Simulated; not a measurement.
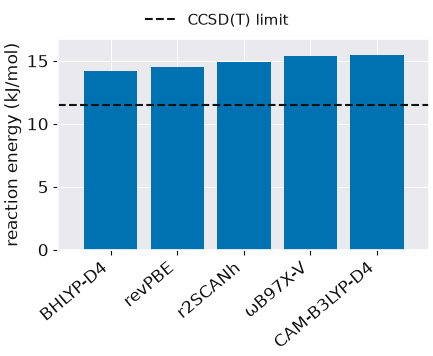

Electronic reaction energy of SbNH₄ ([NH2][SbH2]) + C₃H₉NSi (C[Si]N(C)C) [singlet] → C₂H₈NSb (C[N](C)[SbH2]) + CH₅NSi (C[Si]N) [singlet] (SMILES in brackets) at several levels (functionals in def2-TZVPP unless a basis is named), isolated molecules at PBE0-D4 triple-zeta geometries, minima by their frequencies, no zero-point or thermal terms. The line is frozen-core CCSD(T) at the basis limit (MP2 extrapolated from triple and quadruple zeta, plus CCSD(T) less MP2 in a smaller set). No dispersion term is added to revPBE and r2SCANh. Core potentials past Kr.

Which level comes closest to the line (CCSD(T) limit), and which misses most?

Answer. Closest BHLYP-D4 (14.2 kJ/mol), against 11.5 kJ/mol; farthest CAM-B3LYP-D4 (15.5 kJ/mol).

Give the values.

Answer.
```csv
level,kJ/mol,less CCSD(T) limit
BHLYP-D4,14.2,2.7
revPBE,14.5,3.1
r2SCANh,14.9,3.5
ωB97X-V,15.3,3.9
CAM-B3LYP-D4,15.5,4.0
CCSD(T) limit,11.5,0.0
```

Caveats: outer-core shells are correlated without core-valence functions, which makes the correlated values less sure; spin-orbit coupling is left out, and with Sb it can shift these values; one conformer of each flexible molecule.
